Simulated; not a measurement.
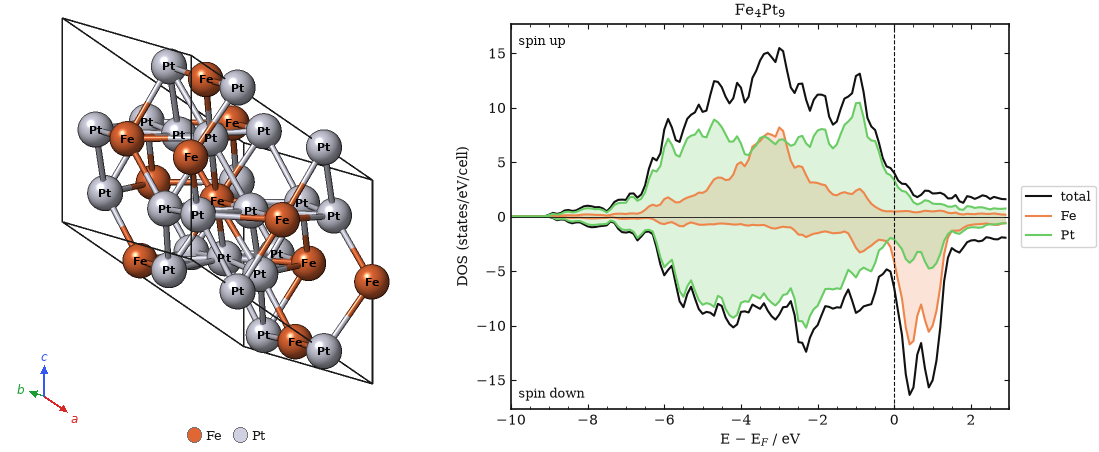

Density of states, beside the structure. Energies are counted from the Fermi level. The partial curves are projected on Löwdin-orthogonalised atomic shells. Spin-down states are drawn negative.

Input of the run:

```
crystal:
  lattice:
    - [-3.789052, 3.780172, 3.735325]
    - [3.835525, -3.83093, 3.832555]
    - [3.742028, 3.783906, -3.786082]
  atoms:
    - { symbol: Fe, position: [0.0139622308, 0.0050803167, 0.0081245202], spin: 3.5 }
    - { symbol: Fe, position: [0.4915798177, 0.4974482923, 0.0079407987], spin: 3.49 }
    - { symbol: Fe, position: [0.491578467, 0.9905374722, 0.4859087611], spin: 3.49 }
    - { symbol: Fe, position: [0.9984989378, 0.4974337743, 0.5004552581], spin: 3.54 }
    - { symbol: Pt, position: [0.021301831, 0.7471256408, 0.2509585269], spin: 0.34 }
    - { symbol: Pt, position: [0.0213527814, 0.2704547083, 0.7726546688], spin: 0.34 }
    - { symbol: Pt, position: [0.4891199657, 0.7426499234, 0.7455019213], spin: 0.34 }
    - { symbol: Pt, position: [0.7256356554, 0.9980269972, 0.2503392496], spin: 0.34 }
    - { symbol: Pt, position: [0.7540374498, 0.4978852662, 0.7459397441], spin: 0.34 }
    - { symbol: Pt, position: [0.2488293707, 0.9968825319, 0.7733884344], spin: 0.34 }
    - { symbol: Pt, position: [0.2484799492, 0.2481152032, 0.4778297271], spin: 0.34 }
    - { symbol: Pt, position: [0.7260689414, 0.7243066559, 0.4777557937], spin: 0.34 }
    - { symbol: Pt, position: [0.7542633775, 0.252504004, 0.0102979237], spin: 0.34 }
basis:
  ecutwfc: 420
kpoints:
  mp_grid: { grid: [5, 6, 6] }
hamiltonian:
  xc: pbe
scf:
  occupations: { method: gaussian, width: 0.1 }
  lower_state_search: "off"
  n_extra_bands: 16
output:
  forces: true
  stress: true
  eigenvalues: true
  populations: true
  dos:
    method: { smearing: { sigma: 0.1, scheme: gaussian } }
    projected: true
    de: 0.02
  write_density: true
  write_potential: true
  elf: true
  volumetric_format: npy
magnetization:
  spin_polarized: true
```

Launched with:
```bash
dft run input.yaml --threads 4 --pin off --max-ram 9216MiB --backend cpu --events-out ev --progress --plain --runs-dir out
```

> What is the density of states at the Fermi level?

It is a metal. The density of states at the Fermi level is about 11 per eV and cell (mean within 0.25 eV), or 0.85 per atom.

> Which states dominate at the Fermi level?

By projected weight, the states within 0.3 eV of the Fermi level are Pt (55 %) and Fe (45 %).

> How spin-polarised are the states at the Fermi level?

At the Fermi level spin up gives about 3.9 and spin down about 7.2 states per eV, a polarisation (up − down)/(up + down) of about −0.3.

Spin-orbit coupling is left out, which matters for Pt.

Cost: the PBE single point behind this (13 atoms in its input) took 7 min on 4 threads of Intel Xeon Platinum 8259CL (Skylake/Cascade Lake), with a peak memory of 3.5 GiB. The host was shared, so the time is rough. The program was a development build.
